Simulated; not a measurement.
## Electronic structure of C2H6AlCl2F in real space

```xyz
12

Al   -0.0640   -0.1000    0.3362
C     0.0920    0.1290    2.2836
H    -0.8082   -0.2562    2.7665
H     0.9181   -0.4824    2.6530
C     0.3149    1.5828    2.7458
H     0.4005    1.6478    3.8265
H     1.2244    1.9986    2.3231
H    -0.5087    2.2245    2.4473
Cl    1.6729    0.0306   -0.8723
Cl   -1.9026    0.3417   -0.6239
F    -0.2428   -2.1537    0.4034
H    -0.2556   -2.5323    1.2460
```

These are results of RHF/6-31G* in the program, not measurements.

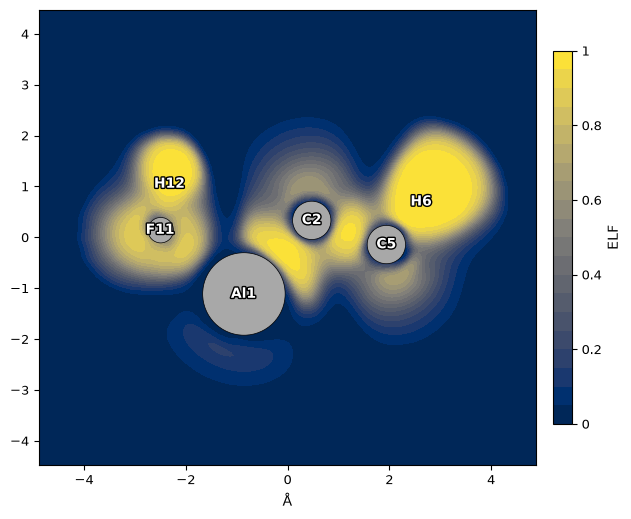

Figure 1. Electron localisation function on the plane of atoms Al1, C2 and C5. Grey discs cover the atomic cores.

> Read the bonding off the picture.

Atoms in the plane: Al, C, H and F. C–C (1.54 Å): the ELF peaks at about 0.95 between the atoms, as expected for localised, covalent bonding. C–Al (1.97 Å): the ELF peaks at about 1 between the atoms, as expected for a shared but strongly polarised pair. Al–F (2.06 Å): the ELF peaks at about 0.90 in the valence shell of F, 0.6 Å from its nucleus, and is about 0.25 at the midpoint. F–H (0.92 Å): the ELF climbs to about 1 towards the hydrogen, as it does in any bond to H: an ordinary covalent bond to hydrogen. C–H (1.09 Å): the ELF climbs to about 1 towards the hydrogen (a covalent bond by its length). The ELF also peaks beside F11, away from the bonds: lone-pair regions.

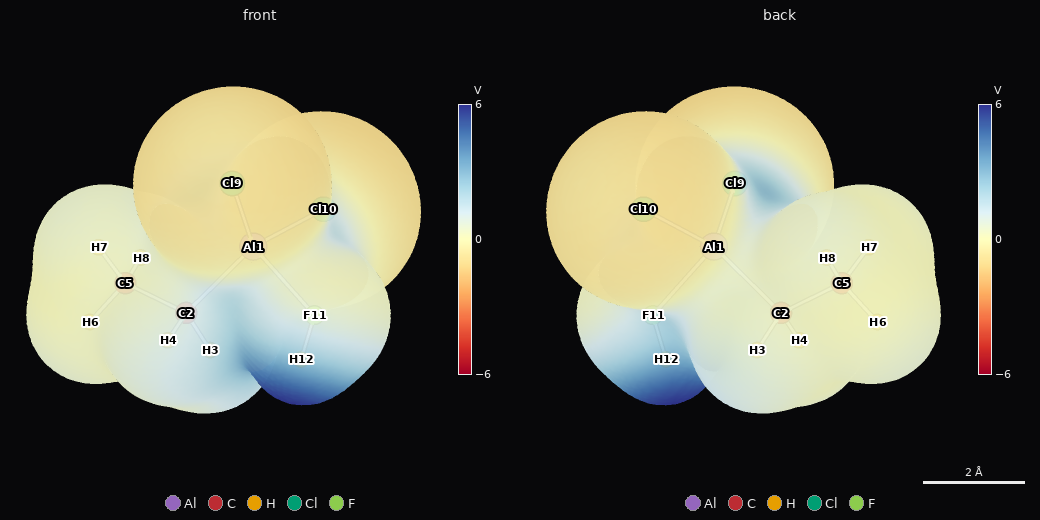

Figure 2. The molecular electrostatic potential painted on the density surface at 0.002 e/bohr³, seen from the front and from behind; red is negative and blue positive.

> Describe the electrostatic potential map.

The most negative region (about −1.1 V) lies over Cl9 and Cl10, the most positive (about +5.8 V) over H12.

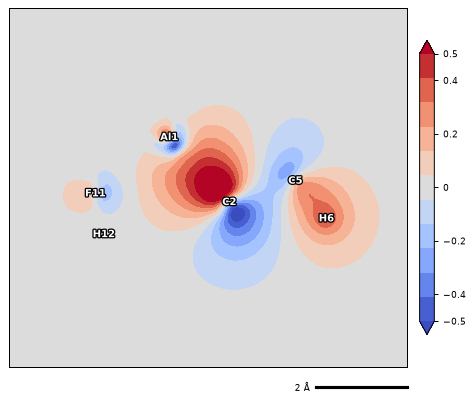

Figure 3. The HOMO on the plane of atoms C2, C5 and H6 (values in Å⁻³ᐟ²; the overall sign is arbitrary).

> Where does this orbital lie, and at what energy?

It lies mainly on C2 (about 35 %), Al1 (about 15 %), Cl10 (about 10 %), Cl9 (about 10 %) and C5 (about 10 %). Its energy is −11.05 eV.

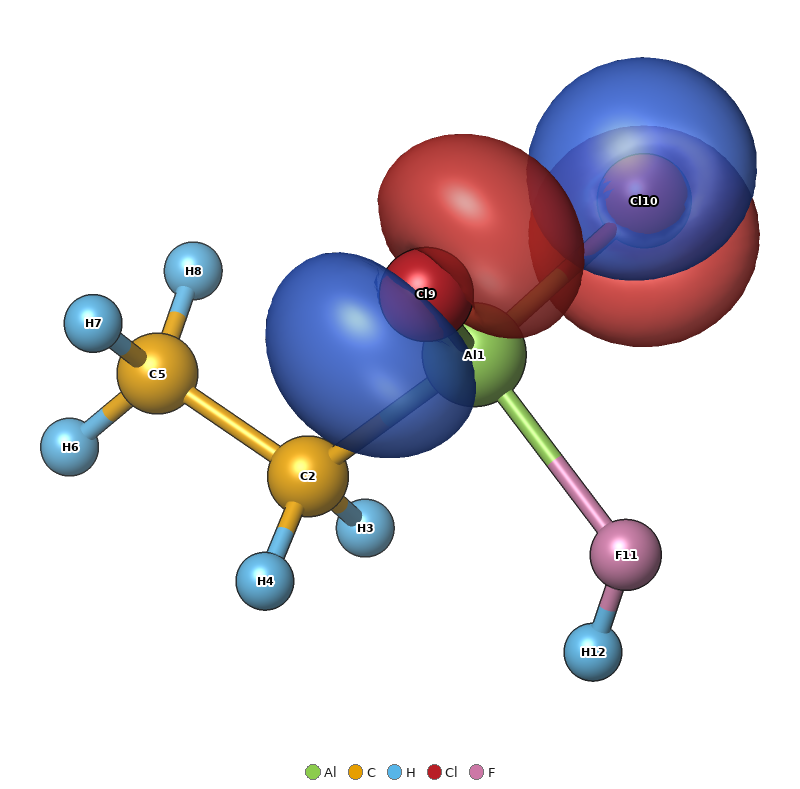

Figure 4. The HOMO−1 at ±0.15 Å⁻³ᐟ² (blue and red are the two phases), seen at a tilt.

> What is the character of this orbital?

Its weight (Hirshfeld) is mainly on Cl10 (about 45 %) and Cl9 (about 45 %); largely a combination of lone pairs on Cl10 and Cl9. Its energy is −11.88 eV.

Timing: the run behind this (12 atoms in its input) needed 21 s of wall time on 2 threads of Arm Neoverse V2, with a peak memory of 0.27 GiB. Command: `dft run input.yaml --threads 2 --pin off --max-ram 3072MiB --backend cpu --events-out ev --progress --plain --runs-dir out`. The host was shared with other jobs. The program was a development build.
